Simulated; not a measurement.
## Electronic structure of C$_{7}$H$_{5}$Cl$_{3}$Ti in real space

```xyz
16

Ti   -0.2295    0.4905   -1.3172
C     0.2732   -0.5671    0.7123
C     0.8970   -1.8407    0.6633
C     1.4280   -2.9300    0.6371
C    -1.1322   -0.3153    0.6985
C    -1.3239    1.0787    0.6766
C    -0.0480    1.7034    0.6840
C     0.9357    0.6966    0.7151
H     1.8997   -3.8951    0.6026
H    -1.9046   -1.0799    0.6607
H    -2.2818    1.5912    0.6087
H     0.1358    2.7747    0.6224
H     2.0135    0.8383    0.6925
Cl    1.7831    0.4361   -2.2012
Cl   -1.1842    2.2482   -2.2381
Cl   -1.2618   -1.2295   -2.2173
```

Geometry: PBE0-D4/def2-SVP; not at a stationary point (largest force 0.9 eV/Å).

All numbers below come from an electronic-structure code, RKS PBE0-D4/def2-TZVP.

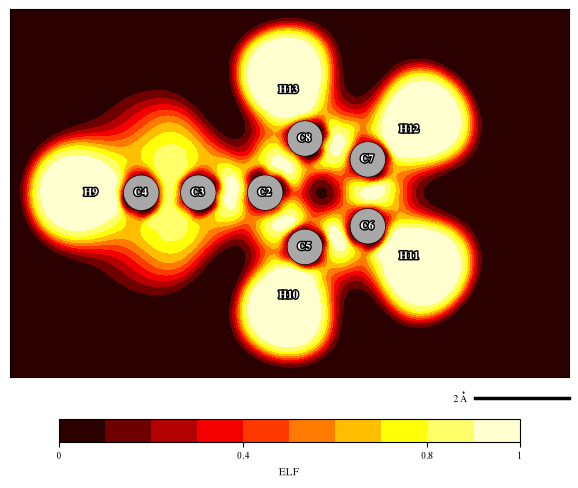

Figure 1. Electron localisation function on the plane of atoms C2, C5 and H10. Grey discs cover the atomic cores.

**What do the fields say about this system?**

- The section cuts through C and H sites.
- C–C (1.21 Å): the ELF peaks at about 0.85 between the atoms; a multiple bond.
- C–H (1.07 Å): the ELF climbs to about 1 towards the hydrogen, as it does in any bond to H; a covalent bond by its length.

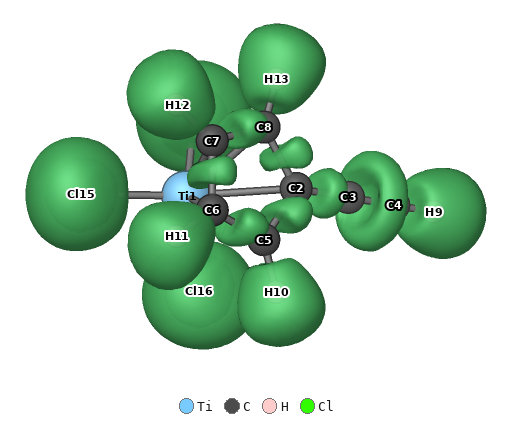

Figure 2. Isosurface of the ELF at 0.8 (green), seen at a tilt. Core shells and regions of very low density are left out.

**Describe the localisation domains.**

The surface consists of seven regions between bonded C–C atoms (shared pairs), five regions around hydrogen nuclei and three regions wrapped around Cl (the valence shell of each). Profiles from the grid: Ti–Cl (2.20 Å): the ELF peaks at about 0.85 in the valence shell of Cl, 0.8 Å from its nucleus, and is about 0.45 at the midpoint.

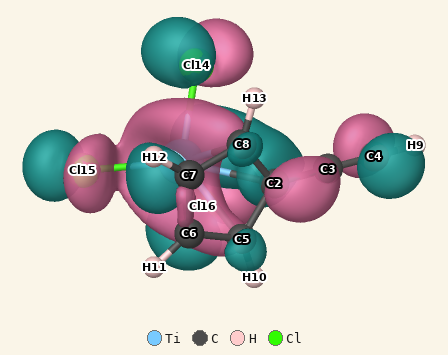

Figure 3. The LUMO at ±0.06 Å⁻³ᐟ² (teal and pink are the two phases), seen at a tilt.

**Where does this orbital lie, and at what energy?**

Its weight (Hirshfeld) is mainly on Ti1 (about 60 %), Cl16 (about 10 %) and Cl14 (about 10 %). Its energy is −2.95 eV.

Run time: the PBE0-D4/def2-TZVP single point behind this (16 atoms in its input) took 33 s of wall time on 4 threads of Arm Neoverse V2. Launch command: `dft run in.yaml --threads 4 --pin off --events-out ev --progress --plain --max-ram 6963MiB`. The host was shared, and the program was a development build.
